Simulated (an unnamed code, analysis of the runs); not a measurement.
# Scatterers in a linear C chain, part 3 of 6

Which defect blocks the current most, and in which spin?

unnamed code; DFT RPBE, plane waves, PAW; relaxation of a chain's period (the session's first sound run).

So far. Step 3 (The wire at its relaxed period): At the computed energy nearest the Fermi level there are 2 channels a spin, and the thermal average gives 2.00 G₀. Step 4 (Relaxation of the scattering region, 18 atoms, spin …): The largest force component on a free atom ends at 0.008 eV/Å, under the limit of 0.03. The first H ends nearest to C at 1.02 Å.

## 5. Transmission, 18 atoms, spin none, defect HH set into the chain

This step: DFT RPBE, plane waves, PAW; transmission of a junction in a chain (unnamed code).

The cell is now read as a scatterer between two semi-infinite leads, named by two sites one period apart. The scattering states in its self-consistent potential are matched to the leads' states at each energy. One point across is taken, as for a wire in vacuum.

The input, input.yaml:

```yaml
crystal:
  lattice:
    - [7.5, 0.0, 0.0]
    - [0.0, 7.5, 0.0]
    - [0.0, 0.0, 22.0570434934]
  atoms:
    - { symbol: C, position: [0.5, 0.5, 0.0] }
    - { symbol: C, position: [0.5, 0.5, 0.058336364] }
    - { symbol: C, position: [0.5, 0.5, 0.116672728] }
    - { symbol: C, position: [0.5, 0.5, 0.175009092] }
    - { symbol: C, position: [0.5, 0.5, 0.2306014756] }
    - { symbol: C, position: [0.5, 0.5, 0.2887771001] }
    - { symbol: C, position: [0.5, 0.5, 0.3440014754] }
    - { symbol: C, position: [0.5, 0.5, 0.4028740353] }
    - { symbol: C, position: [0.5, 0.5, 0.4573356246] }
    - { symbol: C, position: [0.5, 0.5, 0.5984360728] }
    - { symbol: C, position: [0.5, 0.5, 0.6529373757] }
    - { symbol: C, position: [0.5, 0.5, 0.7117266239] }
    - { symbol: C, position: [0.5, 0.5, 0.7670830037] }
    - { symbol: C, position: [0.5, 0.5, 0.824990908] }
    - { symbol: C, position: [0.5, 0.5, 0.883327272] }
    - { symbol: C, position: [0.5, 0.5, 0.941663636] }
    - { symbol: H, position: [0.5, 0.5, 0.5034501959] }
    - { symbol: H, position: [0.5, 0.5, 0.5523246228] }
kpoints:
  mp_grid: { grid: [1, 1, 6] }
scf:
  occupations: { method: fermi_dirac, width: 0.05 }
hamiltonian:
  xc: rpbe
output:
  transmission:
    e_range: [-2, 2]
    de: 0.035
    kmesh: [1, 1]
    reduced_basis: true
    leads: [[15, 0]]
  dos: { projected: true, e_range: [-4, 3] }
  write_potential: true
  write_density: true
  volumetric_format: npy
  elf: true
```

Started as:

```
$ dft run input.yaml --threads 4 --pin off --max-ram 8192MiB --backend cpu --events-out ev --progress --plain --runs-dir out
```

Numbers of over 12 decimals in the logs are rounded to 6 here.

What it wrote:

```text
[...]
Crystal: 18 atoms, lattice volume = 1240.709 Å³
Basis set: ecut = 420 eV, 24257 PW (Γ)
Bands: 51, of which v1, the nominal top of the filled ones, is band 33 counted from 1 (32 counted from 0)
Symmetry: 8 space group operations
[...]
k-points: 4 of 6 (time reversal used)
[...]
SCF iter   1: F=—  HF=-4051.547750 eV  |F-HF|=—  |Δ(HF+E_count)|=         —  Δρ=4.19e-3  dr2=2.52e-1  ethr=1.77e-3  ⟨swp⟩=13.2  Hψ=1452  notcnv=0  defer=20
[...]
SCF iter  12: F=-4051.465782 eV  HF=-4051.465782 eV  |F-HF|=3.54e-8  |Δ(HF+E_count)|=   2.29e-7  Δρ=1.45e-6  dr2=3.51e-8  ethr=1.52e-10  ⟨swp⟩=24.2  Hψ=1240  notcnv=0
SCF 1 converged in 12 iterations: F = -4051.465782 eV  dr2 = 3.51e-8
[...]
transmission: 28 of 168 steps passed
transmission: 56 of 168 steps passed
[...]
transmission: 168 of 168 steps passed
WARN: The output density's exchange-correlation potential varies sharply where the density is thin. Do not read a vacuum level from v_tot or v_xc, or from such a field of the output density. On a cell that repeats whose density bears no net charge and no dipole along the vacuum's axis use v_es (v_loc + v_h of the components); under efield.dipole_correction with no amplitude use v_es + v_field, which holds any externa [...]
SCF converged after 12 iterations
Free energy (F): -4051.465782 eV
[...]
Internal energy: -4051.465775 eV  (E = F + TS)
E sigma→0 (E₀):  -4051.465779 eV
Entropy (-TS):   -0.000007 eV (-0.000 meV/atom)
Fermi energy:    -3.640110 eV
[...]
--- Band table (eV) ---
  k-point 0: bands = [... 29 lower, -5.5424, -5.5424, -4.2861, -4.2861, -3.0042, -3.0042, -1.3622, -1.3622, ... 14 higher]
  k-point 1: bands = [... 29 lower, -5.5240, -5.5240, -4.3082, -4.3082, -2.9731, -2.9731, -1.4229, -1.4229, ... 14 higher]
  k-point 2: bands = [... 29 lower, -5.4873, -5.4873, -4.3519, -4.3519, -2.9093, -2.9093, -1.5339, -1.5339, ... 14 higher]
  k-point 3: bands = [... 29 lower, -5.4689, -5.4689, -4.3735, -4.3735, -2.8763, -2.8763, -1.5865, -1.5865, ... 14 higher]
--- Transmission ---
  basis      : 497 plane waves across, 28 finite elements along
  points     : 1, standing for a mesh of 1 x 1
[...]
crystal 0  : C1, at the sites [15, 0], period 1.2867 Å, over 10.29 Å; its Hamiltonian steps by up to 5.8 meV
[...]
filled         : 38.7 meV under the level at which it is neutral
    channels       : 2.000000e0 a spin
[...]
junction   : crystal 0 to crystal 0, -0.11 to 20.66 Å
    transmission   : 2.667059e-2 a spin
    error estimate : 4.721592e-6 a spin from the reduction of the transverse basis, at the most 1.182672e-5 at 1.955000 eV
    conductance    : 3.6816e12 S/m² at 300 K (3.6825e12 on every other energy)
    error estimate : 0.0 % from the energy spacing and 0.0 % from band edges of the leads and from resonances (wavevectors taken as independent; lower de), 0.0 % from the reduction of the transverse basis, 0.4 % from the steps of its leads' Hamiltonians or their offsets (lay more layers), 1.3 % from the distance to neutral
    resistance     : 2.6799e-1 Ω µm² beyond half of each lead's own
```

It took 24 s on 4 threads of Arm Neoverse V1, shared host; peak memory 1.4 GiB; 76 s of CPU time.

This step gave:

```
transmission at the energy nearest the Fermi level, one spin : 0.02667
step of the lead's Hamiltonian                               : 5.8 meV
conductance of the junction                                  : 0.02673 G₀
```

The transmission, one spin by energy, zero at the Fermi level:

```
energy (eV)  transmission, one spin
     -2.000                  0.0264
     -1.790                  0.0247
     -1.615                  0.0234
     -1.405                  0.0223
     -1.195                  0.0218
     -0.985                  0.0218
     -0.810                  0.0221
     -0.600                  0.0228
     -0.390                  0.0239
     -0.215                  0.0250
     -0.005                  0.0267
      0.205                  0.0288
      0.415                  0.0316
      0.590                  0.0345
      0.800                  0.0390
      1.010                  0.0449
      1.185                  0.0512
      1.395                  0.0610
      1.605                  0.0737
      1.815                  0.0898
```

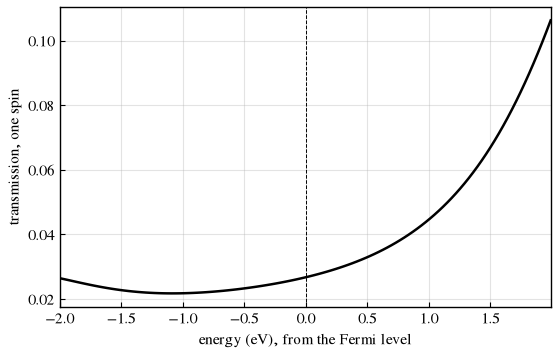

Transmission, one spin against energy.

The open channels of the lead, one spin stays at 2 for energy from -2 to 1.99 eV.

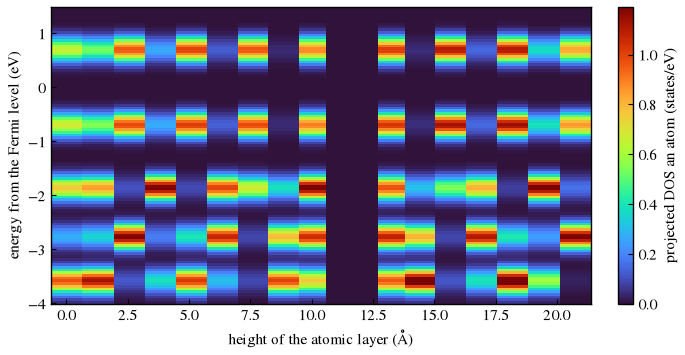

Projected DOS an atom over height of the atomic layer and energy from the Fermi level.  broadened by a Gaussian of 0.15 eV, since few k-points sample the long cell.

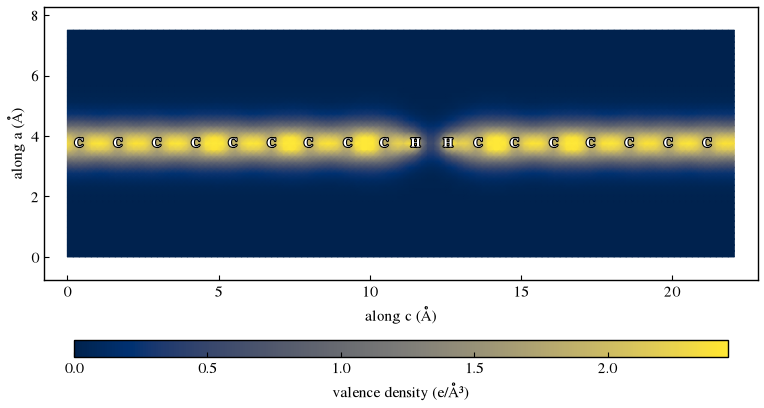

Valence density in the ca plane at fractional y = 0.500, with atoms of C and H within 0.2 Å of it. It is the smooth field of the valence electrons, not physical close to the nuclei.

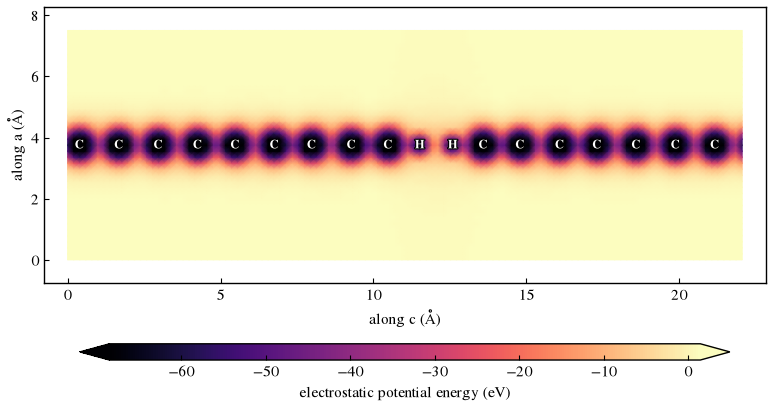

Electrostatic potential energy in the ca plane at fractional y = 0.500, with atoms of C and H within 0.2 Å of it. With pseudopotentials it is smooth inside the atoms' cores, unlike the true potential.

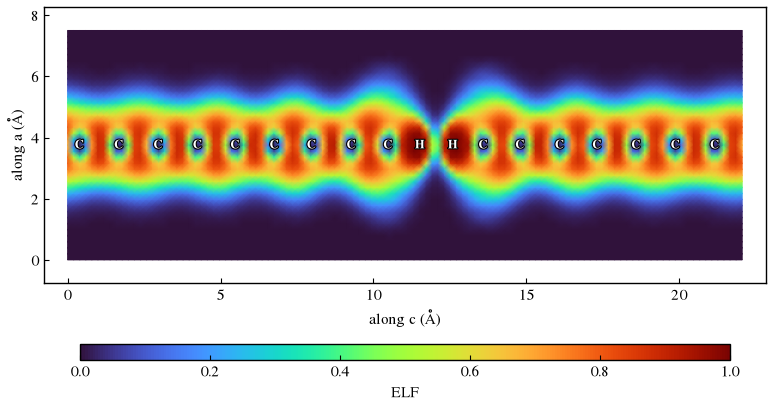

ELF in the ca plane at fractional y = 0.500, with atoms of C and H within 0.2 Å of it. It is the smooth field of the valence electrons, not physical close to the nuclei.

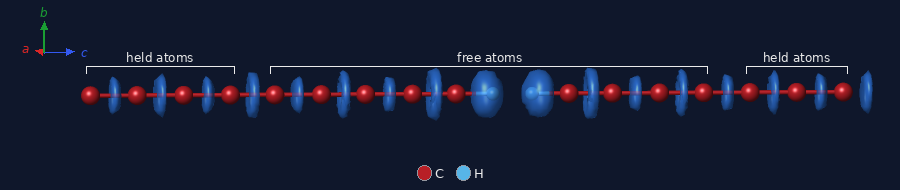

Surface of ELF = 0.85.

By hand: the program gives 3.6816 × 10^12 S/m² over the cell's cross-section of 56.25 Å² = 5.625 × 10^-19 m², so one cell conducts 2.071 × 10^-6 S. Divided by G0 = 2e²/h = 7.748 × 10^-5 S this is 0.0267 G0, a resistance of 483 kΩ.

The conductance is 0.0267 G₀, with 2 channels a spin open in the lead. The lead's Hamiltonian steps by 5.8 meV, which the program lets pass, though it counts in the error estimate.

## 6. Landauer integrals, 18 atoms

This step: Landauer integrals over the computed T(E), interpolated linearly between its energies (analysis of the runs above).

Conductance and thermopower are moments of T(E) over the thermal window; sliding the window along E stands for a gate that leaves T(E) rigid.

Numbers from this step:

```yaml
conductance_at_300_k_interpolated_from_t_e: 0.02673 G₀
thermopower_at_300_k: -2.505 μV/K
lorenz_number_over_l0: 1.001
```

T(E) held rigid; rough near sharp steps of T(E). The conductance at 300 K by shift of the leads' level:

```csv
shift of the leads' level (eV),conductance at 300 K (G₀)
-1.50,0.0227
-1.25,0.0219
-1.00,0.0218
-0.75,0.0223
-0.50,0.0233
-0.25,0.0247
0.00,0.0267
0.25,0.0294
0.50,0.0330
0.75,0.0379
1.00,0.0446
1.25,0.0540
1.50,0.0670
```

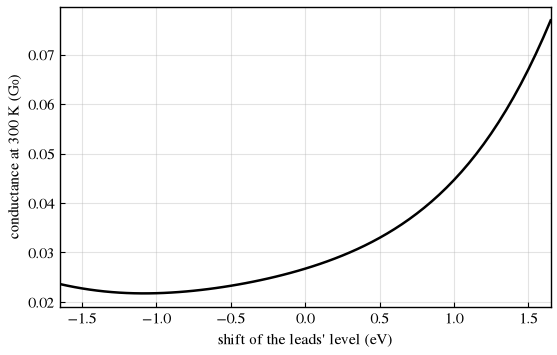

Conductance at 300 K against shift of the leads' level.

T(E) held rigid; rough near sharp steps of T(E). Table of thermopower at 300 K by shift of the leads' level:

| shift of the leads' level (eV) | thermopower at 300 K (μV/K) |
| --- | --- |
| -1.50 | 1.61 |
| -1.25 | 0.626 |
| -1.00 | -0.284 |
| -0.75 | -1.01 |
| -0.50 | -1.56 |
| -0.25 | -2.03 |
| 0.00 | -2.50 |
| 0.25 | -3.05 |
| 0.50 | -3.70 |
| 0.75 | -4.44 |
| 1.00 | -5.22 |
| 1.25 | -5.97 |
| 1.50 | -6.59 |

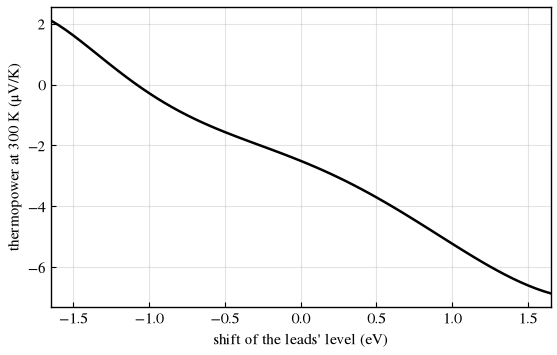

Thermopower at 300 K, plotted against shift of the leads' level.

The two levels move by half the bias each and T(E) is held rigid. Table of current from the zero-bias T(E) by bias:

| bias (V) | current from the zero-bias T(E) (μA) |
| --- | --- |
| 0.000 | 0 |
| 0.100 | 0.207 |
| 0.200 | 0.414 |
| 0.300 | 0.622 |
| 0.400 | 0.831 |
| 0.500 | 1.04 |
| 0.600 | 1.25 |
| 0.700 | 1.46 |
| 0.800 | 1.67 |
| 0.900 | 1.89 |
| 1.000 | 2.11 |
| 1.100 | 2.32 |
| 1.200 | 2.55 |
| 1.300 | 2.77 |
| 1.400 | 3.00 |
| 1.500 | 3.23 |
| 1.600 | 3.46 |
| 1.700 | 3.70 |
| 1.800 | 3.95 |
| 1.900 | 4.20 |
| 2.000 | 4.45 |

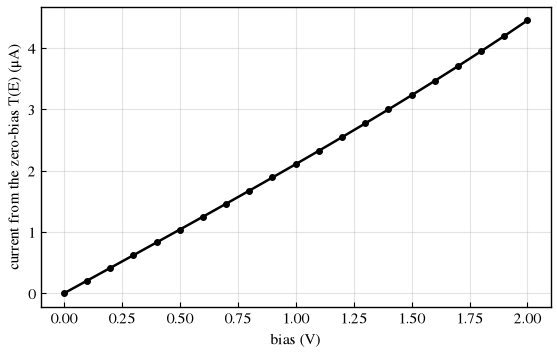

Current from the zero-bias T(E) against bias.

By hand, Mott's formula: S = −(π²k²T/3e) d ln T/dE, and π²k²T/3e = 7.33 μV/K × eV at 300 K. The computed T is 0.0261 at -0.075 eV and 0.0273 at +0.065 eV, so d ln T/dE ≈ 0.340 per eV and S ≈ -2.49 μV/K, against -2.50 from the integrals.

The thermopower is -2.50 μV/K. The Lorenz ratio is 1.00, where the Wiedemann-Franz law gives 1. Moving the level by up to 0.1 eV either way gives -2.7 to -2.3 μV/K.

(Part 3 of 6 ends here.)

[Logs are printed without paths, hosts, clocks, repeated set-up lines and the standing remarks that a program may print on its own settings, such as how far it seeks lower states.]

[Hosts, paths, dates, database ids (printed as entryN), source tags and the programs' standing remarks are cut or masked in the printed files.]
